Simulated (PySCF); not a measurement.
**C4H9NOSi2: density, localisation and related maps**

| atom | x (Å) | y (Å) | z (Å) |
| --- | --- | --- | --- |
| C | -2.9227 | -0.6499 | 0.4535 |
| C | -2.4260 | -0.7435 | -0.7725 |
| Si | -0.6217 | -0.5172 | -1.2586 |
| C | 0.3855 | 0.2929 | 0.1758 |
| C | 0.3723 | -0.4964 | 1.3692 |
| N | 0.3602 | -1.1544 | 2.3069 |
| O | 1.6804 | 0.3940 | -0.3838 |
| Si | 2.9927 | 1.1482 | 0.2122 |
| H | -3.9696 | -0.8055 | 0.6653 |
| H | -2.3018 | -0.4230 | 1.3055 |
| H | -3.1052 | -0.9851 | -1.5810 |
| H | 0.0294 | -1.7924 | -1.5632 |
| H | -0.4901 | 0.4229 | -2.3759 |
| H | 0.0033 | 1.2910 | 0.4278 |
| H | 2.7021 | 2.5730 | 0.4086 |
| H | 3.8955 | 0.8780 | -0.8933 |
| H | 3.4086 | 0.5795 | 1.4936 |

Geometry: GFN2-xTB.

Level of theory: PySCF, PBE0/pcSseg-1, SCF density, gas phase, non-relativistic.

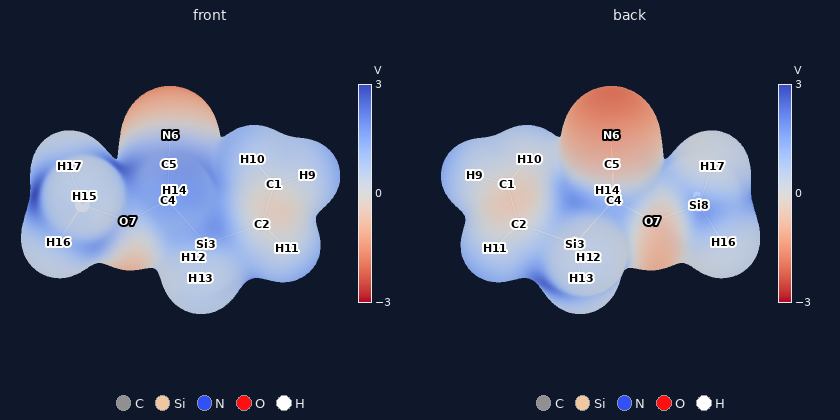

Figure 1. The electrostatic potential painted on the density surface at 0.004 e/bohr³, seen from the front and from behind; red is negative and blue positive.

> Where is the surface potential most negative and most positive?

The most negative region (about −1.9 V) lies over N6, the most positive (about +2.7 V) over Si8. N6 is a likely acceptor of a hydrogen bond.

> What dipole moment does the calculation give?

Its dipole moment is 3.01 D.

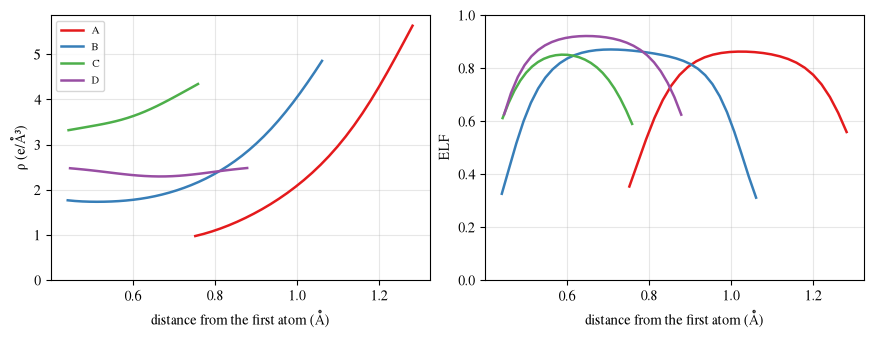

Figure 2. Electron density and electron localisation function along straight lines between neighbouring atoms. The curves leave out the atomic cores.

> Which curve belongs to which contact (C–C, C–N, C–O and Si–O)? The first atom named is at distance zero.

Curve A: Si–O (1.63 Å): ρ is about 1.1 e/Å³ halfway; the ELF peaks at about 0.85 between the atoms (a polar covalent bond). Curve B: C–O (1.41 Å): ρ at the midpoint is about 2 e/Å³, with its minimum of 1.7 e/Å³ about 0.5 Å from C; the ELF peaks at about 0.85 between the atoms, as expected for a polar covalent bond. Curve C: C–N (1.15 Å): ρ at the midpoint is about 3.6 e/Å³; the ELF peaks at about 0.85 between the atoms; a multiple bond. Curve D: C–C (1.33 Å): ρ is about 2.3 e/Å³ halfway; the ELF peaks at about 0.90 between the atoms (a multiple bond).

The PBE0/pcSseg-1 NMR shielding run behind this (17 atoms in its input) took 47 s of wall time on one thread of Arm Neoverse V1, with a peak memory of 0.85 GiB. The host was shared with other jobs.
